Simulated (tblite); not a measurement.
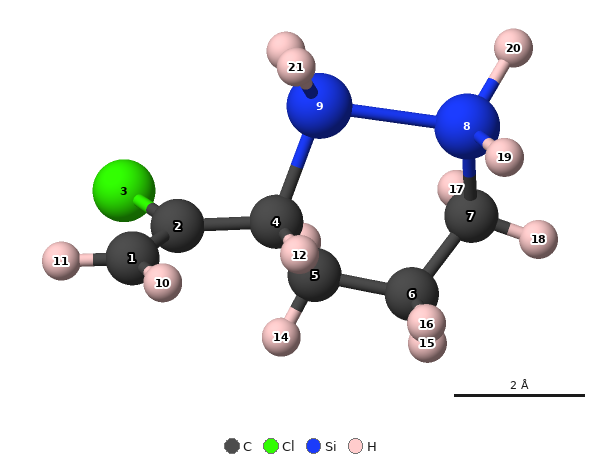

*The starting structure (ball-and-stick view, seen at a tilt; atoms are numbered from 1 in the order of the input).*

Bond lengths as drawn: C–C 1.34 to 1.56 Å, C–Cl 1.72 Å, C–H 1.09 to 1.11 Å, C–Si 1.88 to 1.92 Å, H–Si 1.48 to 1.50 Å and Si–Si 2.31 Å.

# C6H13ClSi2: geometry relaxation

The run: geometry relaxation of C6H13ClSi2. Method and program: GFN2-xTB geometry optimisation, gas phase (tblite 0.8.0).

It belongs to a series of runs on one base structure; here: SiH2 inserted into a Si-C bond.

Input file
```
{"job": {"kind": "relax", "xc": "GFN2-xTB", "basis": "xTB"}, "charge": 0, "multiplicity": 1}
C     -3.313700     0.489800     0.680200
C     -2.356400     0.278400    -0.226400
Cl    -2.786700     0.037600    -1.875500
C     -0.878100     0.177300     0.132600
C     -0.290300    -1.210800    -0.260400
C      1.066400    -1.546500     0.371500
C      2.264800    -0.772300    -0.214800
Si     2.291400     1.077500     0.107900
Si     0.137200     1.681500    -0.478800
H     -3.105500     0.625900     1.739000
H     -4.369200     0.542100     0.384800
H     -0.804500     0.225700     1.238400
H     -0.203800    -1.289700    -1.348900
H     -0.989200    -1.993300     0.041900
H      1.255000    -2.606700     0.214100
H      1.012100    -1.402800     1.473100
H      2.309200    -0.948900    -1.289300
H      3.185100    -1.201400     0.207000
H      2.516600     1.330200     1.556800
H      3.330100     1.757900    -0.704900
H     -0.302300     2.942600     0.207200
H      0.021400     1.825100    -1.956500
```

The first line tells a small driver script what to run in tblite; the rest is the geometry in Å.

Hardware: 1 CPU thread, shared host.

Launch command:
```bash
OMP_NUM_THREADS=1 python <driver script> task.json out
```

What the program printed
```
step      E/eV     max force
  0    -746.80773    1.370
  1    -746.87854    0.588
  2    -746.90929    0.362
  3    -746.92360    0.431
  4    -746.94089    0.307
  5    -746.95398    0.251
  6    -746.96455    0.278
  7    -746.97538    0.259
  8    -746.98408    0.241
  9    -746.98935    0.181
 10    -746.99316    0.150
 11    -746.99678    0.150
 12    -747.00008    0.123
 13    -747.00245    0.114
 14    -747.00400    0.086
 15    -747.00519    0.080
 16    -747.00622    0.072
 17    -747.00715    0.058
 18    -747.00799    0.062
 19    -747.00871    0.060
 20    -747.00926    0.056
 21    -747.00969    0.049
 22    -747.01010    0.048
 23    -747.01049    0.057
 24    -747.01081    0.043
 25    -747.01104    0.034
 26    -747.01123    0.029
 27    -747.01144    0.041
 28    -747.01164    0.037
 29    -747.01180    0.023
 30    -747.01193    0.022
 31    -747.01207    0.033
 32    -747.01221    0.030
 33    -747.01232    0.022
 34    -747.01239    0.016
 35    -747.01245    0.018
 36    -747.01251    0.021
 37    -747.01257    0.015
 38    -747.01263    0.017
 39    -747.01268    0.019
 40    -747.01276    0.026
 41    -747.01286    0.026
 42    -747.01295    0.026
 43    -747.01302    0.027
 44    -747.01308    0.022
 45    -747.01316    0.022
 46    -747.01325    0.019
 47    -747.01333    0.019
 48    -747.01341    0.023
 49    -747.01350    0.022
 50    -747.01359    0.022
 51    -747.01368    0.021
 52    -747.01377    0.023
 53    -747.01386    0.023
 54    -747.01394    0.020
 55    -747.01403    0.016
 56    -747.01411    0.021
 57    -747.01418    0.026
 58    -747.01427    0.022
 59    -747.01436    0.026
 60    -747.01446    0.023
 61    -747.01458    0.024
 62    -747.01472    0.030
 63    -747.01485    0.028
 64    -747.01493    0.021
 65    -747.01499    0.018
 66    -747.01504    0.021
 67    -747.01510    0.021
 68    -747.01514    0.012
 69    -747.01517    0.010
 70    -747.01519    0.011
 71    -747.01521    0.016
 72    -747.01524    0.015
 73    -747.01528    0.012
 74    -747.01530    0.012
 75    -747.01533    0.013
 76    -747.01536    0.014
 77    -747.01538    0.009
```

Trajectory as extended XYZ (Å, eV, eV/Å), 10 of the 78 frames kept, from step=0 to step=77
```
22
Properties=species:S:1:pos:R:3:forces:R:3 step=0 energy=-746.80773
C    -3.3137    0.4898    0.6802   -0.2530   0.0100  -0.4110
C    -2.3564    0.2784   -0.2264    0.4670  -0.1410   1.2800
Cl   -2.7867    0.0376   -1.8755    0.1710   0.0360  -0.0930
C    -0.8781    0.1773    0.1326   -0.5560  -0.4340   0.1790
C    -0.2903   -1.2108   -0.2604    0.0280   0.3910  -0.1970
C     1.0664   -1.5465    0.3715    0.1000   0.4690   0.3250
C     2.2648   -0.7723   -0.2148    0.2430  -0.6440   0.2920
Si    2.2914    1.0775    0.1079   -0.3160   0.8270   0.2020
Si    0.1372    1.6815   -0.4788    0.2700   0.4630  -0.3360
H    -3.1055    0.6259    1.7390    0.0360  -0.0590  -0.4790
H    -4.3692    0.5421    0.3848    0.6160   0.0080   0.1970
H    -0.8045    0.2257    1.2384   -0.2780  -0.0240  -0.3540
H    -0.2038   -1.2897   -1.3489    0.0280   0.1280   0.0340
H    -0.9892   -1.9933    0.0419   -0.1530   0.0750   0.1160
H     1.2550   -2.6067    0.2141   -0.0400  -0.1740  -0.0510
H     1.0121   -1.4028    1.4731    0.0470   0.0760  -0.5570
H     2.3092   -0.9489   -1.2893   -0.0350  -0.0900  -0.0370
H     3.1851   -1.2014    0.2070   -0.1820  -0.1090  -0.1390
H     2.5166    1.3302    1.5568    0.1680  -0.0840  -0.3050
H     3.3301    1.7579   -0.7049   -0.0950  -0.2370   0.2750
H    -0.3023    2.9426    0.2072   -0.0730  -0.5140  -0.3270
H     0.0214    1.8251   -1.9565   -0.1940   0.0280   0.3860
22
Properties=species:S:1:pos:R:3:forces:R:3 step=9 energy=-746.98935
C    -3.3015    0.4854    0.6803   -0.0070   0.0330  -0.0390
C    -2.3208    0.2494   -0.1769   -0.0100   0.0470   0.0360
Cl   -2.6897    0.0431   -1.8618    0.0200   0.0000   0.0170
C    -0.8795    0.1654    0.1666    0.0360   0.0820   0.0000
C    -0.2807   -1.1792   -0.2712   -0.0630  -0.0060   0.0400
C     1.0685   -1.5242    0.3626   -0.0450  -0.0400  -0.0090
C     2.2799   -0.7912   -0.2090   -0.0020   0.0230  -0.0390
Si    2.2613    1.0821    0.1224   -0.0070   0.1010  -0.0030
Si    0.1211    1.6644   -0.5081    0.0780   0.1630  -0.0090
H    -3.0918    0.6263    1.7285   -0.0340  -0.0320  -0.0930
H    -4.3285    0.5563    0.3688   -0.0050   0.0110   0.0320
H    -0.8373    0.2143    1.2608    0.0780  -0.0340   0.0090
H    -0.2015   -1.2297   -1.3611    0.0030   0.0520   0.0690
H    -0.9925   -1.9488    0.0429    0.0070  -0.1150  -0.0830
H     1.2237   -2.5960    0.2094    0.0020  -0.0490   0.0820
H     1.0119   -1.3479    1.4397    0.0000  -0.0330   0.0240
H     2.3120   -0.9628   -1.2854    0.0300  -0.0300  -0.0650
H     3.1805   -1.2464    0.2021    0.0490  -0.0300   0.0090
H     2.5835    1.3268    1.5369   -0.0140  -0.0370   0.0070
H     3.3409    1.7137   -0.6405    0.0490   0.0000  -0.0340
H    -0.3942    2.8755    0.1458   -0.0920  -0.0300  -0.0250
H    -0.0755    1.8429   -1.9536   -0.0730  -0.0740   0.0740
22
Properties=species:S:1:pos:R:3:forces:R:3 step=17 energy=-747.00715
C    -3.3008    0.4976    0.6702    0.0070  -0.0080   0.0240
C    -2.3058    0.2643   -0.1700   -0.0320  -0.0250   0.0090
Cl   -2.6557    0.0486   -1.8568    0.0010   0.0170  -0.0260
C    -0.8663    0.1700    0.1824   -0.0250   0.0350   0.0140
C    -0.2798   -1.1759   -0.2683   -0.0190   0.0260  -0.0090
C     1.0676   -1.5271    0.3648   -0.0230  -0.0140   0.0150
C     2.2780   -0.7947   -0.2161    0.0110  -0.0140  -0.0120
Si    2.2710    1.0849    0.1143   -0.0430   0.0290  -0.0140
Si    0.1219    1.6797   -0.4982    0.0010   0.0370  -0.0010
H    -3.0995    0.6217    1.7195   -0.0190   0.0200   0.0180
H    -4.3293    0.5643    0.3612    0.0440   0.0160  -0.0330
H    -0.8129    0.2123    1.2754   -0.0020  -0.0250   0.0300
H    -0.1949   -1.1942   -1.3568    0.0460  -0.0060  -0.0110
H    -0.9925   -1.9601    0.0113    0.0120   0.0040  -0.0160
H     1.2169   -2.6034    0.2356    0.0310  -0.0150  -0.0180
H     1.0151   -1.3441    1.4409   -0.0050   0.0200   0.0360
H     2.3186   -0.9749   -1.2916   -0.0330  -0.0100  -0.0410
H     3.1785   -1.2515    0.1956    0.0480  -0.0010   0.0320
H     2.5891    1.3094    1.5346   -0.0190  -0.0170  -0.0120
H     3.3655    1.7051   -0.6417   -0.0030  -0.0080  -0.0190
H    -0.4652    2.8725    0.1317    0.0080  -0.0270  -0.0020
H    -0.1298    1.8152   -1.9389    0.0100  -0.0330   0.0360
22
Properties=species:S:1:pos:R:3:forces:R:3 step=26 energy=-747.01123
C    -3.3011    0.5011    0.6721   -0.0020   0.0250  -0.0050
C    -2.3020    0.2641   -0.1615   -0.0130  -0.0150  -0.0170
Cl   -2.6469    0.0626   -1.8530    0.0070  -0.0010   0.0050
C    -0.8647    0.1677    0.1940   -0.0060   0.0150   0.0070
C    -0.2708   -1.1709   -0.2691   -0.0110   0.0060  -0.0130
C     1.0715   -1.5263    0.3717   -0.0070  -0.0100   0.0040
C     2.2789   -0.7974   -0.2196    0.0040   0.0000   0.0000
Si    2.2654    1.0832    0.1022   -0.0170   0.0160  -0.0020
Si    0.1143    1.6832   -0.4878   -0.0080  -0.0150   0.0020
H    -3.1153    0.6303    1.7235   -0.0040  -0.0040   0.0100
H    -4.3211    0.5789    0.3422   -0.0160   0.0100  -0.0010
H    -0.8138    0.1968    1.2876    0.0020  -0.0030   0.0180
H    -0.1657   -1.1774   -1.3557    0.0010   0.0140  -0.0250
H    -0.9871   -1.9582   -0.0112    0.0100  -0.0200  -0.0030
H     1.2238   -2.6020    0.2417    0.0020  -0.0200   0.0140
H     1.0164   -1.3383    1.4471    0.0180   0.0060   0.0160
H     2.3073   -0.9883   -1.2945    0.0100   0.0000  -0.0050
H     3.1854   -1.2435    0.1933    0.0100  -0.0110  -0.0040
H     2.5760    1.2955    1.5245    0.0080   0.0080   0.0110
H     3.3623    1.6973   -0.6548   -0.0050   0.0070  -0.0120
H    -0.4840    2.8728    0.1355    0.0170  -0.0150  -0.0070
H    -0.1392    1.7883   -1.9291    0.0030   0.0070   0.0090
22
Properties=species:S:1:pos:R:3:forces:R:3 step=34 energy=-747.01239
C    -3.3070    0.5110    0.6708    0.0040  -0.0110  -0.0060
C    -2.3063    0.2616   -0.1579    0.0070  -0.0010  -0.0050
Cl   -2.6420    0.0652   -1.8521   -0.0070  -0.0050   0.0130
C    -0.8698    0.1612    0.2015    0.0050   0.0010  -0.0010
C    -0.2668   -1.1710   -0.2704   -0.0070  -0.0040  -0.0080
C     1.0752   -1.5270    0.3741   -0.0100  -0.0010   0.0050
C     2.2825   -0.7999   -0.2207   -0.0020  -0.0050   0.0010
Si    2.2622    1.0814    0.1007    0.0010   0.0000  -0.0020
Si    0.1096    1.6751   -0.4834    0.0000   0.0030   0.0060
H    -3.1253    0.6329    1.7243   -0.0040   0.0060  -0.0090
H    -4.3256    0.5955    0.3368    0.0030   0.0120   0.0020
H    -0.8181    0.1862    1.2953   -0.0080   0.0000   0.0030
H    -0.1553   -1.1624   -1.3567    0.0060  -0.0050  -0.0120
H    -0.9786   -1.9668   -0.0275   -0.0050  -0.0070   0.0050
H     1.2251   -2.6046    0.2529    0.0060   0.0020  -0.0080
H     1.0238   -1.3333    1.4489   -0.0060   0.0090   0.0090
H     2.3088   -0.9912   -1.2956    0.0090   0.0000  -0.0020
H     3.1907   -1.2449    0.1900    0.0020  -0.0070   0.0000
H     2.5764    1.2983    1.5219    0.0120   0.0050   0.0010
H     3.3501    1.6988   -0.6660    0.0020   0.0090  -0.0050
H    -0.4795    2.8689    0.1371   -0.0020   0.0010   0.0070
H    -0.1407    1.7844   -1.9248   -0.0050  -0.0020   0.0080
22
Properties=species:S:1:pos:R:3:forces:R:3 step=43 energy=-747.01302
C    -3.3090    0.5174    0.6676    0.0030   0.0020  -0.0080
C    -2.3086    0.2583   -0.1587    0.0040   0.0020  -0.0050
Cl   -2.6466    0.0568   -1.8519    0.0050  -0.0020   0.0120
C    -0.8729    0.1544    0.2033    0.0010   0.0030  -0.0040
C    -0.2652   -1.1740   -0.2741   -0.0060   0.0020  -0.0030
C     1.0758   -1.5259    0.3745   -0.0060   0.0010   0.0030
C     2.2855   -0.8010   -0.2195    0.0000  -0.0080  -0.0010
Si    2.2660    1.0818    0.0994   -0.0040  -0.0080  -0.0040
Si    0.1082    1.6720   -0.4724   -0.0050  -0.0040   0.0020
H    -3.1306    0.6402    1.7216    0.0030   0.0090  -0.0120
H    -4.3252    0.6139    0.3296   -0.0020  -0.0040   0.0040
H    -0.8262    0.1753    1.2976    0.0030  -0.0090  -0.0060
H    -0.1484   -1.1616   -1.3601   -0.0070   0.0050  -0.0040
H    -0.9754   -1.9731   -0.0368    0.0010  -0.0030   0.0030
H     1.2288   -2.6036    0.2580   -0.0020   0.0040   0.0000
H     1.0195   -1.3258    1.4480    0.0070  -0.0040   0.0080
H     2.3157   -0.9940   -1.2941   -0.0110   0.0070  -0.0060
H     3.1909   -1.2517    0.1913    0.0100   0.0180   0.0170
H     2.5938    1.3051    1.5167    0.0070  -0.0020  -0.0020
H     3.3417    1.7080   -0.6782    0.0000  -0.0050  -0.0040
H    -0.4794    2.8661    0.1496   -0.0010  -0.0080   0.0090
H    -0.1488    1.7809   -1.9126    0.0000   0.0050   0.0020
22
Properties=species:S:1:pos:R:3:forces:R:3 step=51 energy=-747.01368
C    -3.3101    0.5285    0.6600    0.0040   0.0020  -0.0020
C    -2.3103    0.2552   -0.1628   -0.0030  -0.0040   0.0050
Cl   -2.6483    0.0420   -1.8542    0.0110  -0.0020   0.0080
C    -0.8759    0.1461    0.2039   -0.0120  -0.0060   0.0010
C    -0.2641   -1.1778   -0.2788   -0.0050   0.0040   0.0080
C     1.0762   -1.5250    0.3757   -0.0110  -0.0030  -0.0040
C     2.2867   -0.7999   -0.2166   -0.0050  -0.0100  -0.0020
Si    2.2676    1.0831    0.0955   -0.0020   0.0000   0.0020
Si    0.1055    1.6686   -0.4585   -0.0200   0.0000  -0.0010
H    -3.1301    0.6603    1.7127   -0.0010   0.0060  -0.0120
H    -4.3262    0.6286    0.3219    0.0120  -0.0050   0.0020
H    -0.8333    0.1559    1.2985   -0.0020   0.0130  -0.0040
H    -0.1464   -1.1598   -1.3651    0.0070  -0.0050   0.0190
H    -0.9715   -1.9807   -0.0447    0.0050   0.0040  -0.0070
H     1.2300   -2.6029    0.2629    0.0110   0.0030   0.0010
H     1.0175   -1.3217    1.4488   -0.0040  -0.0080  -0.0070
H     2.3187   -0.9965   -1.2902    0.0080  -0.0010  -0.0070
H     3.1922   -1.2439    0.2011    0.0040  -0.0050  -0.0020
H     2.6207    1.3098    1.5056   -0.0050   0.0030   0.0090
H     3.3312    1.7102   -0.6967    0.0100  -0.0030  -0.0160
H    -0.4819    2.8550    0.1770   -0.0030   0.0020   0.0070
H    -0.1587    1.7844   -1.8969    0.0010   0.0140   0.0010
22
Properties=species:S:1:pos:R:3:forces:R:3 step=60 energy=-747.01446
C    -3.3110    0.5431    0.6496    0.0060  -0.0110  -0.0050
C    -2.3118    0.2479   -0.1663    0.0040   0.0080  -0.0080
Cl   -2.6414    0.0176   -1.8568   -0.0080  -0.0090   0.0040
C    -0.8796    0.1364    0.2068   -0.0030   0.0100   0.0000
C    -0.2621   -1.1837   -0.2794   -0.0010   0.0170   0.0050
C     1.0779   -1.5270    0.3772   -0.0110  -0.0090  -0.0030
C     2.2881   -0.8001   -0.2148   -0.0100  -0.0120   0.0110
Si    2.2671    1.0844    0.0886   -0.0040  -0.0060  -0.0030
Si    0.0977    1.6686   -0.4411   -0.0080  -0.0010   0.0010
H    -3.1290    0.6919    1.6997   -0.0130  -0.0020  -0.0090
H    -4.3264    0.6423    0.3095    0.0130   0.0060   0.0000
H    -0.8441    0.1460    1.3016    0.0130  -0.0110  -0.0030
H    -0.1377   -1.1596   -1.3647   -0.0060  -0.0020   0.0120
H    -0.9683   -1.9906   -0.0538    0.0180   0.0140  -0.0010
H     1.2374   -2.6039    0.2655   -0.0030  -0.0080  -0.0020
H     1.0147   -1.3246    1.4504    0.0140   0.0030  -0.0090
H     2.3266   -1.0009   -1.2880   -0.0040  -0.0050   0.0140
H     3.1924   -1.2403    0.2097    0.0070  -0.0020  -0.0100
H     2.6419    1.3187    1.4921   -0.0070   0.0070   0.0010
H     3.3190    1.7015   -0.7276    0.0050   0.0060  -0.0030
H    -0.4906    2.8426    0.2175    0.0030  -0.0020   0.0000
H    -0.1714    1.8090   -1.8766   -0.0060   0.0090   0.0070
22
Properties=species:S:1:pos:R:3:forces:R:3 step=68 energy=-747.01514
C    -3.3108    0.5547    0.6374   -0.0030   0.0020   0.0010
C    -2.3104    0.2423   -0.1705   -0.0030   0.0030   0.0100
Cl   -2.6391   -0.0121   -1.8575    0.0050  -0.0010  -0.0020
C    -0.8800    0.1310    0.2096   -0.0050  -0.0080   0.0030
C    -0.2572   -1.1849   -0.2787   -0.0030  -0.0020  -0.0010
C     1.0811   -1.5313    0.3798   -0.0090   0.0000  -0.0010
C     2.2912   -0.8047   -0.2115   -0.0090  -0.0060  -0.0010
Si    2.2662    1.0825    0.0797    0.0000  -0.0040   0.0010
Si    0.0913    1.6717   -0.4241    0.0090   0.0070  -0.0050
H    -3.1345    0.7179    1.6861    0.0010  -0.0020  -0.0050
H    -4.3235    0.6582    0.2913    0.0030  -0.0030  -0.0050
H    -0.8478    0.1336    1.3044   -0.0010   0.0040   0.0030
H    -0.1303   -1.1573   -1.3634    0.0010  -0.0020   0.0030
H    -0.9622   -1.9937   -0.0581    0.0040   0.0030   0.0000
H     1.2381   -2.6088    0.2665    0.0030   0.0060   0.0040
H     1.0194   -1.3290    1.4529    0.0010  -0.0020  -0.0030
H     2.3295   -1.0103   -1.2835    0.0040  -0.0010  -0.0010
H     3.1965   -1.2425    0.2139    0.0010   0.0070  -0.0030
H     2.6526    1.3338    1.4775   -0.0020  -0.0010  -0.0080
H     3.3069    1.6943   -0.7556    0.0010   0.0040   0.0060
H    -0.4973    2.8330    0.2568    0.0100   0.0000   0.0040
H    -0.1901    1.8410   -1.8539   -0.0080  -0.0020   0.0020
22
Properties=species:S:1:pos:R:3:forces:R:3 step=77 energy=-747.01538
C    -3.3121    0.5592    0.6315    0.0000   0.0010  -0.0010
C    -2.3096    0.2405   -0.1712   -0.0030  -0.0040   0.0040
Cl   -2.6339   -0.0244   -1.8575    0.0000   0.0030  -0.0060
C    -0.8803    0.1288    0.2122   -0.0030  -0.0070   0.0010
C    -0.2564   -1.1863   -0.2775   -0.0010  -0.0020  -0.0010
C     1.0819   -1.5327    0.3808   -0.0050   0.0030  -0.0010
C     2.2912   -0.8065   -0.2130   -0.0020  -0.0040   0.0030
Si    2.2655    1.0813    0.0732    0.0040   0.0000   0.0020
Si    0.0893    1.6718   -0.4186    0.0050   0.0070  -0.0030
H    -3.1388    0.7275    1.6798   -0.0030   0.0010  -0.0040
H    -4.3229    0.6624    0.2798    0.0010  -0.0030   0.0030
H    -0.8496    0.1312    1.3071   -0.0020  -0.0020   0.0010
H    -0.1282   -1.1578   -1.3620   -0.0020   0.0020   0.0020
H    -0.9615   -1.9956   -0.0591    0.0040   0.0030   0.0040
H     1.2389   -2.6104    0.2691    0.0030   0.0080   0.0010
H     1.0205   -1.3294    1.4537    0.0060   0.0020  -0.0030
H     2.3316   -1.0165   -1.2841   -0.0020   0.0020   0.0020
H     3.1974   -1.2397    0.2146    0.0030  -0.0040   0.0000
H     2.6562    1.3378    1.4686   -0.0020  -0.0060   0.0010
H     3.3042    1.6958   -0.7620    0.0030   0.0000  -0.0050
H    -0.4869    2.8302    0.2773    0.0010   0.0010   0.0020
H    -0.2068    1.8521   -1.8438   -0.0040   0.0000  -0.0010
```

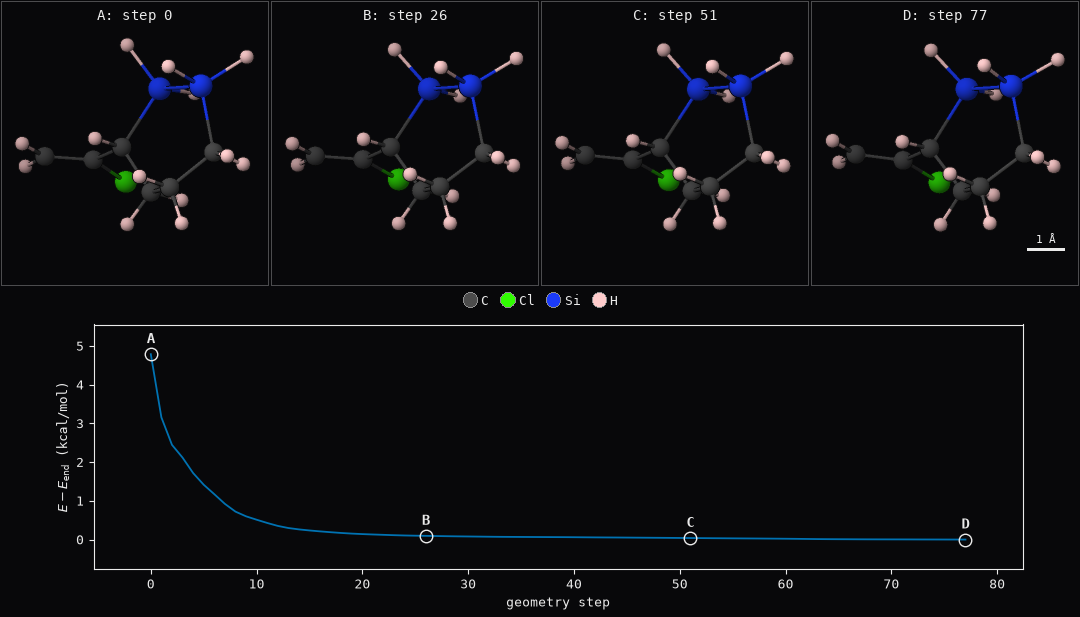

*Frames of the relaxation (ball-and-stick view, seen at a tilt) above the curves, on which the letters mark them (steps are counted from 0).*

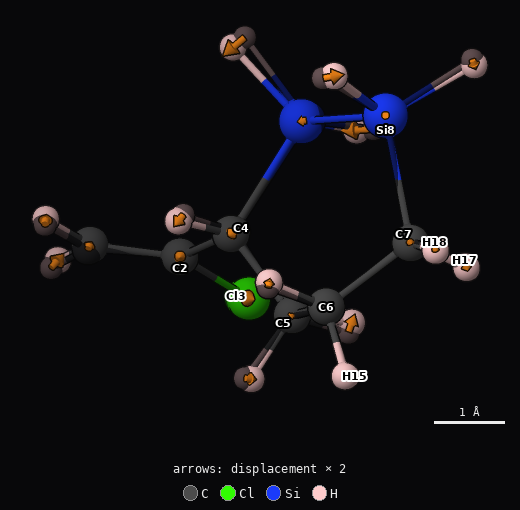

*Start (faint) and end (solid) with the displacements as orange arrows, magnified 2 times (ball-and-stick view, seen at a tilt). The two geometries are laid on each other by the best rigid fit.*

Over 77 geometry steps the energy falls by 4.79 kcal/mol. The largest force component goes from 1.3 to 0.008 eV/Å. The largest move after the best rigid fit is that of H22, 0.26 Å. Largest moves by element: H 0.26 Å, Cl 0.17 Å, C 0.09 Å, Si 0.08 Å. Among the contacts that change: C2–C4 1.525 → 1.484 Å, Si9–H21 1.501 → 1.469 Å, C7–Si8 1.878 → 1.910 Å, C1–H11 1.097 → 1.075 Å. Among the angles that change: Si8–Si9–H21 112.1° → 118.1°, Si8–Si9–H22 110.4° → 115.4°, C4–Si9–H21 111.0° → 106.2°. (Atoms are counted from 1 in the order of the input.)

Results in brief

```csv
quantity,value
outcome,converged
total energy,−747.0154 eV
wall time,0.88 s
peak memory,0.18 GiB
```

Hardware: one thread of Arm Neoverse V1. The machine was shared with other jobs.
